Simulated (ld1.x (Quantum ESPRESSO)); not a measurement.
**Pseudopotential generation for lutetium: PAW, PBE**

Task: generate the file, and judge it by its errors in other configurations, its logarithmic derivatives, its ghosts and its cutoff.

Method: ld1.x (Quantum ESPRESSO) 7.5, PBE, scalar-relativistic.

### Step 1. Settings

Typed settings, in words:

```
element                 : lutetium (Lu, Z = 71)
type                    : PAW
frozen core             : [Kr] 4d10
valence charge          : 25
reference configuration : 4f14 5s2 5p6 5d1 6s2 6p0
partial waves           : 5s (bound): rcut 1.50, rcutus 2.00 bohr; 6s (bound): rcut 1.50, rcutus 2.00 bohr; 5p (bound): rcut 2.30, rcutus 2.60 bohr; 6p (bound, empty): rcut 2.30, rcutus 2.60 bohr; 5d (bound): rcut 1.85, rcutus 2.05 bohr; 5d channel at 0.15 Ry: rcut 1.85, rcutus 2.05 bohr; 4f (bound): rcut 0.60, rcutus 0.65 bohr; 4f channel at 3.45 Ry: rcut 0.60, rcutus 0.65 bohr
local potential         : all-electron potential smoothed inside 2.15 bohr (lloc = -1)
core correction         : Bessel-smoothed model core inside 0.45 bohr
augmentation charge     : PSQ, inside the norm-conserving radii
```

### Step 2. Generation

Input file Lu.in:

```
 &input
   title='Lu', zed=71., rel=1, dft='PBE', iswitch=3,
   config='[Xe] 4f14 5d1 6s2 6p0',
   nld=4, rlderiv=2.85, eminld=-6.0, emaxld=5.0, deld=0.02
 /
 &inputp
   pseudotype=3, lpaw=.true., tm=.true., lloc=-1, rcloc=2.15,
   nlcc=.true., new_core_ps=.true., rcore=0.45,
   which_augfun='PSQ', rmatch_augfun_nc=.true.,
   file_pseudopw='Lu.UPF', file_wfcaegen='ae.wfc', file_wfcncgen='nc.wfc', file_beta='beta', file_chi='chi', file_wfcusgen='us.wfc'
 /
8
5S  1  0   2.00   0.00  1.50  2.00  0.0
6S  2  0   2.00   0.00  1.50  2.00  0.0
5P  2  1   6.00   0.00  2.30  2.60  0.0
6P  3  1   0.00   0.00  2.30  2.60  0.0
5D  3  2   1.00   0.00  1.85  2.05  0.0
5D  3  2   0.00   0.15  1.85  2.05  0.0
4F  4  3  14.00   0.00  0.60  0.65  0.0
4F  4  3   0.00   3.45  0.60  0.65  0.0
 &test
   configts(1)='4f14 5s2 5p6 5d1 6s2 6p0'
 /
```

The run is started by

```bash
$ ld1.x < Lu.in > Lu.out
```

What the program wrote to Lu.out (without the banner and most projector matrices):

```text
     Program LD1 v.7.5
     --------------------------- All-electron run ----------------------------

     Lu
     scalar relativistic calculation

     atomic number is 71.00
     dft =PBE   lsd =0 sic =0 latt =0  beta=0.20 tr2=1.0E-14
     Exchange-correlation= PBE
                           (   1   4   3   4   0   0   0)
     mesh =1271 r(mesh) = 100.71756 a.u. xmin = -7.00 dx = 0.01250
     1 Ry =  13.60569312 eV, c = 137.03599908

     n l     nl                  e(Ry)          e(Ha)          e(eV)
     1 0     1S 1( 2.00)     -4648.5360     -2324.2680    -63246.5547
     2 0     2S 1( 2.00)      -791.2845      -395.6422    -10765.9736
     2 1     2P 1( 6.00)      -696.0548      -348.0274     -9470.3078
     3 0     3S 1( 2.00)      -179.3236       -89.6618     -2439.8215
     3 1     3P 1( 6.00)      -150.7516       -75.3758     -2051.0794
     4 0     4S 1( 2.00)       -35.6988       -17.8494      -485.7065
     4 1     4P 1( 6.00)       -26.3256       -13.1628      -358.1779
     3 2     3D 1(10.00)      -116.4756       -58.2378     -1584.7315
     5 0     5S 1( 2.00)        -4.4877        -2.2439       -61.0585
     5 1     5P 1( 6.00)        -2.3270        -1.1635       -31.6611
     4 2     4D 1(10.00)       -14.1055        -7.0527      -191.9148
     4 3     4F 1(14.00)        -0.7073        -0.3537        -9.6238
     5 2     5D 1( 1.00)        -0.1286        -0.0643        -1.7493
     6 0     6S 1( 2.00)        -0.3424        -0.1712        -4.6591
     6 1     6P 1( 0.00)        -0.0988        -0.0494        -1.3448

     final scf error:  8.3E-15 reached in  37 iterations

     Etot =  -29126.697660 Ry,  -14563.348830 Ha, -396288.910042 eV

     Ekin =   31830.985536 Ry,   15915.492768 Ha,  433082.621009 eV
     Encl =  -71781.075823 Ry,  -35890.537911 Ha, -976631.289685 eV
     Eh   =   11423.681959 Ry,    5711.840979 Ha,  155427.111063 eV
     Exc  =    -600.289331 Ry,    -300.144666 Ha,   -8167.352428 eV

     normalization and overlap integrals

     s(1S/1S) =  1.000000  <r> =   0.0193  <r2> =    0.0005  r(max) =   0.0121
     s(2S/2S) =  1.000000  <r> =   0.0818  <r2> =    0.0079  r(max) =   0.0689
     s(2P/2P) =  1.000000  <r> =   0.0729  <r2> =    0.0065  r(max) =   0.0564
     s(3S/3S) =  1.000000  <r> =   0.2126  <r2> =    0.0517  r(max) =   0.1969
     s(3P/3P) =  1.000000  <r> =   0.2123  <r2> =    0.0523  r(max) =   0.1920
     s(4S/4S) =  1.000000  <r> =   0.4779  <r2> =    0.2579  r(max) =   0.4437
     s(4P/4P) =  1.000000  <r> =   0.5078  <r2> =    0.2935  r(max) =   0.4664
     s(3D/3D) =  1.000000  <r> =   0.1925  <r2> =    0.0434  r(max) =   0.1572
     s(5S/5S) =  1.000000  <r> =   1.1711  <r2> =    1.5453  r(max) =   1.0380
     s(5P/5P) =  1.000000  <r> =   1.3946  <r2> =    2.2180  r(max) =   1.1910
     s(4D/4D) =  1.000000  <r> =   0.5475  <r2> =    0.3481  r(max) =   0.4782
     s(4F/4F) =  1.000000  <r> =   0.7246  <r2> =    0.7011  r(max) =   0.4664
     s(5D/5D) =  1.000000  <r> =   2.9304  <r2> =   11.0633  r(max) =   1.8447
     s(6S/6S) =  1.000000  <r> =   3.6444  <r2> =   15.1664  r(max) =   3.0797
     s(6P/6P) =  1.000000  <r> =   5.3952  <r2> =   33.9240  r(max) =   4.2623

     ------------------------ End of All-electron run ------------------------

     --------------------- Generating PAW atomic setup --------------------

      Generating local potential from pseudized AE potential:
      Matching radius rcloc =   2.1500

      Local pseudo, rcloc= 2.143 Estimated cut-off energy=     5.44 Ry

      Computing core charge for nlcc:

       r > 0.45 : true rho core
      Core charge pseudized with two Bessel functions
      Integrated core pseudo-charge :  21.18
      Wfc-us  5S rcutus= 1.988  Estimated cut-off energy=    14.12 Ry
      Wfc-us  6S rcutus= 1.988  Estimated cut-off energy=    28.64 Ry
      Wfc-us  5P rcutus= 2.618  Estimated cut-off energy=    12.78 Ry
      Wfc-us  6P rcutus= 2.618  Estimated cut-off energy=    24.01 Ry
      Wfc-us  5D rcutus= 2.039  Estimated cut-off energy=    26.87 Ry
      Wfc-us  5D rcutus= 2.039  Estimated cut-off energy=    27.50 Ry
      Wfc-us  4F rcutus= 0.646  Estimated cut-off energy=   371.99 Ry
      Wfc-us  4F rcutus= 0.646  Estimated cut-off energy=   389.11 Ry

     Required augmentation: PSQ   radius:    2.600000

     Q pseudized with Bessel functions
     Expected ecutrho=    1613.3791 due to l1=  3   l2=  3

     Estimated PAW energy =-1079.837293 Ryd

     The PAW screened D coefficients
     2.21320     1.88139     0.00000     0.00000     0.00000     0.00000
     0.00000     0.00000
     1.88139     0.80979     0.00000     0.00000     0.00000     0.00000
     0.00000     0.00000
     0.00000     0.00000    -1.37393     0.43405     0.00000     0.00000
     0.00000     0.00000
     0.00000     0.00000     0.43405     0.10562     0.00000     0.00000
     0.00000     0.00000
     0.00000     0.00000     0.00000     0.00000    -0.11124    -0.09977
     0.00000     0.00000
     0.00000     0.00000     0.00000     0.00000    -0.09977    -0.08904
     0.00000     0.00000
     0.00000     0.00000     0.00000     0.00000     0.00000     0.00000
   -28.92386   -17.85048
     0.00000     0.00000     0.00000     0.00000     0.00000     0.00000
   -17.85048   -12.39005

     The PAW descreened D coefficients (US)
    -1.51410    -0.83078     0.00000     0.00000     0.00000     0.00000
     0.00000     0.00000
    -0.83078    -0.92461     0.00000     0.00000     0.00000     0.00000
     0.00000     0.00000
     0.00000     0.00000     3.16149    -0.61288     0.00000     0.00000
     0.00000     0.00000
     0.00000     0.00000    -0.61288    -3.04739     0.00000     0.00000
     0.00000     0.00000
     0.00000     0.00000     0.00000     0.00000     0.06972     0.04682
     0.00000     0.00000
     0.00000     0.00000     0.00000     0.00000     0.04682     0.03028
     0.00000     0.00000
     0.00000     0.00000     0.00000     0.00000     0.00000     0.00000
   -26.10105   -15.85879
     0.00000     0.00000     0.00000     0.00000     0.00000     0.00000
   -15.85879   -10.86563

     ------------------- End of pseudopotential generation -------------------

     [... the all-electron block is printed once more ...]


     Computing logarithmic derivative in   2.83939
     Computing logarithmic derivative in   2.83939
     Computing the partial wave expansion
     R is outside the sphere for l=    0 j= 0.00
     R is outside the sphere for l=    0 j= 0.00
     R is outside the sphere for l=    1 j= 0.00
     R is outside the sphere for l=    1 j= 0.00
     R is outside the sphere for l=    2 j= 0.00
     R is outside the sphere for l=    2 j= 0.00
     R is outside the sphere for l=    3 j= 0.00
     R is outside the sphere for l=    3 j= 0.00

     ---------------------- Testing the pseudopotential ----------------------

     Lu
     scalar relativistic calculation

     atomic number is 71.00   valence charge is 25.00
     dft = SLA  PW   PBX  PBC   lsd =0 sic =0 latt =0  beta=0.20 tr2=1.0E-14
     mesh =1271 r(mesh) = 100.71756 xmin = -7.00 dx = 0.01250

     n l     nl             e AE (Ry)        e PS (Ry)    De AE-PS (Ry)
     4 3     4F   1(14.00)       -0.70733       -0.70729       -0.00004
     1 0     5S   1( 2.00)       -4.48772       -4.48769       -0.00003
     2 1     5P   1( 6.00)       -2.32704       -2.32702       -0.00002
     3 2     5D   1( 1.00)       -0.12857       -0.12856       -0.00001
     2 0     6S   1( 2.00)       -0.34244       -0.34243       -0.00000
     3 1     6P   1( 0.00)       -0.09884       -0.09884        0.00000

     eps = 4.1E-15  iter =  8

     Etot =  -29126.697660 Ry,  -14563.348830 Ha, -396288.910042 eV
     Etotps = -1079.837291 Ry,    -539.918645 Ha,  -14691.934803 eV

     Ekin =     984.117559 Ry,     492.058779 Ha,   13389.601501 eV
     Encl =   -1992.732036 Ry,    -996.366018 Ha,  -27112.500556 eV
     Ehrt =     529.066617 Ry,     264.533309 Ha,    7198.318034 eV
     Ecxc =    -600.289431 Ry,    -300.144715 Ha,   -8167.353781 eV
     (Ecc =     -78.093490 Ry,     -39.046745 Ha,   -1062.516053 eV)

     ---------------------- End of pseudopotential test ----------------------
```

Run time: 4 s. Hardware: 1 thread of Neoverse-V2, shared host. (Generation and the later configuration tests together.)

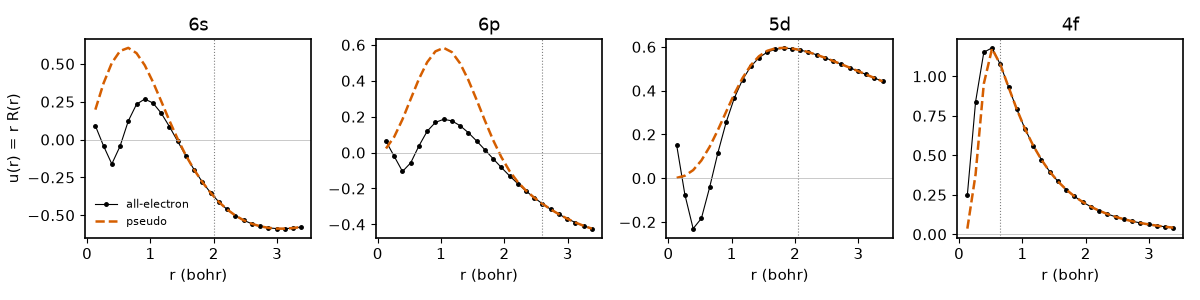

Bound waves of the atom and their pseudo partners (6s, 6p, 5d, 4f), with the matching radii dotted. The curves join 26 sampled radii, too few to resolve the innermost nodes.

(Continued in part 2 of 2.)
